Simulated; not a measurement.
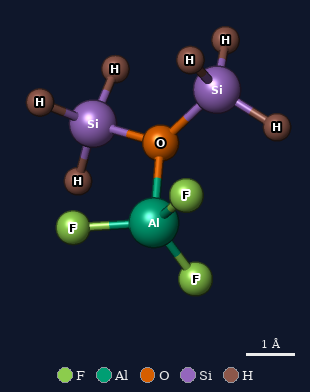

This is the input geometry for a relaxation of AlSi$_{2}$H$_{6}$OF$_{3}$. The picture is a ball-and-stick view, seen at a tilt.

The start comes from PBE-D4/def2-SVP.

All numbers below come from an electronic-structure code, RKS PBE0-D4/def2-TZVP.

Input file:
```yaml
crystal:
  periodic: [false, false, false]
  atoms:
    - {symbol: F, position_ang: [-1.321984, -2.110437, -0.421988]}
    - {symbol: Al, position_ang: [-1.498262, -0.496291, -0.898285]}
    - {symbol: F, position_ang: [-2.469352, 0.520211, 0.044579]}
    - {symbol: F, position_ang: [-1.501698, -0.208038, -2.547679]}
    - {symbol: O, position_ang: [0.167416, 0.102025, -0.152128]}
    - {symbol: Si, position_ang: [0.073289, 1.649538, 0.675591]}
    - {symbol: Si, position_ang: [1.332402, -1.184149, 0.125760]}
    - {symbol: H, position_ang: [-0.609513, 2.593189, -0.255104]}
    - {symbol: H, position_ang: [1.510266, 2.031054, 0.881836]}
    - {symbol: H, position_ang: [-0.611876, 1.469018, 1.990357]}
    - {symbol: H, position_ang: [1.388978, -1.983792, -1.131664]}
    - {symbol: H, position_ang: [0.938038, -1.961411, 1.338949]}
    - {symbol: H, position_ang: [2.622696, -0.455618, 0.364576]}
basis:
  gaussian: {orbitals: def2-TZVP}
hamiltonian: {xc: pbe0, dispersion: d4}
relax: {f_tol: 0.005, max_steps: 150}
```

Command:
```bash
dft run in.yaml --threads 4 --pin off --events-out ev --progress --plain --max-ram 11315MiB
```

Where does the relaxation end?

After 29 accepted moves (31 points after the start) the energy has fallen by 3.27 kcal/mol. Largest force component: 0.83 eV/Å at the start, 0.002 eV/Å at the end. The line search rejected the trial steps at points 14, 20 of the run, counted from 0. The forces were under the threshold at step 8 (counted from 0), but the run went on from there. The largest move after the best rigid fit is that of H13, 1.01 Å. Largest moves by element: H 1.01 Å, F 0.66 Å, Si 0.28 Å, O 0.23 Å, Al 0.03 Å. Some distances before and after: O5–Si7 1.757 → 1.706 Å, O5–Si6 1.757 → 1.715 Å, F1–Al2 1.692 → 1.650 Å, Al2–F3 1.693 → 1.663 Å. Among the angles between lasting bonds that change: F1–Al2–O5 95.6° → 103.1°, F4–Al2–O5 109.3° → 103.1°, Al2–O5–Si7 114.1° → 120.0°. Among other motions, groups turn about O5–Si7 by about 35°, Al2–O5 by about 30°, O5–Si6 by about 25°.

The structure at the end:

```xyz
13

F    -1.9282   -1.9503   -0.2104
Al   -1.5222   -0.5144   -0.9154
F    -2.3819    0.8320   -0.4521
F    -1.0181   -0.5871   -2.4853
O     0.0540   -0.0073    0.0189
Si   -0.0161    1.4751    0.8790
Si    1.4333   -1.0097   -0.0288
H    -0.2344    2.5721   -0.0786
H     1.3432    1.5601    1.4729
H    -1.0378    1.3665    1.9336
H     1.0506   -2.1589   -0.8683
H     1.7437   -1.3972    1.3638
H     2.5342   -0.2154   -0.6145
```

After the run, drawn alike:

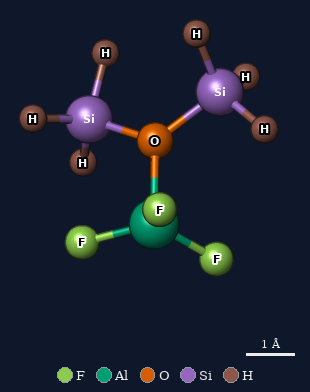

The PBE0-D4/def2-TZVP relaxation behind this (13 atoms in its input) took 3.7 min on 4 threads of Arm Neoverse V2. The host was shared with other jobs. The program was a development build.
